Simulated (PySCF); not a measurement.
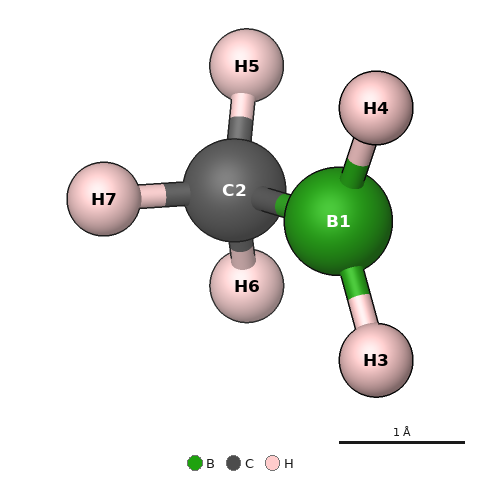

The view is orthographic, and the bar gives the scale. The computed structure is the end point of a PBE0-D4/def2-TZVP optimisation. No frequency run is at hand to confirm it as a minimum.

Reconstruct the coordinates (Å) as seen: x to the right, y up, z towards the viewer, origin at the mean of the atomic positions.

```xyz
7
CH5B
B    0.51  -0.14   0.70
C   -0.32   0.11  -0.58
H    0.81  -1.25   1.04
H    0.81   0.77   1.43
H   -0.22   1.11  -1.01
H   -0.22  -0.65  -1.35
H   -1.37   0.04  -0.22
```

Cost: the PBE0-D4/def2-TZVP relaxation behind this (7 atoms in its input) needed 23 s of wall time on 4 threads of AMD EPYC 7R43. The host was shared, so the time is rough.
